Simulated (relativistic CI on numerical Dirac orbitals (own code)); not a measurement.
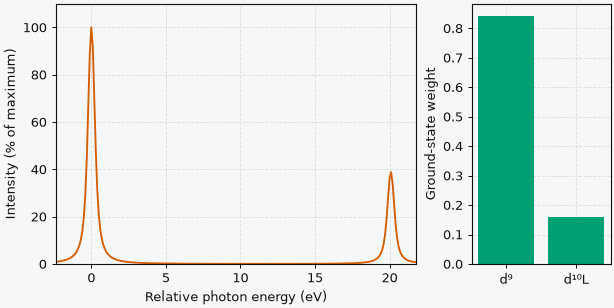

L₂,₃ X-ray absorption of nominal Cu²⁺ (d⁹) with Δ = 4.1, U_dd = 7.9, U_pd = 8.5, 10Dq = 0.95 (ligand 0.5), V(eg) = 2.35, V(t2g) = −1.09 eV, final-state hopping scaled by 1. Charge-transfer multiplet model of a cubic metal–ligand cluster, up to 1 ligand hole (L), atomic integrals computed for Dirac–Coulomb–Breit ions and scaled by 0.8, 300 K, Voigt broadening (Lorentzian 0.4 eV, Gaussian 0.3 eV). Energies are counted from the highest peak in the lower part of the range.

Describe the spectrum and the ground state.

Answer. The main maxima lie at 0.0 eV (100) and 20.1 eV (39), heights in % of the largest. The features below about 12 eV belong to the L₃ edge, those above mostly to the L₂ edge. The ground state is 84 % d⁹ and 16 % d¹⁰L, with 9.16 d electrons and S = 0.50.
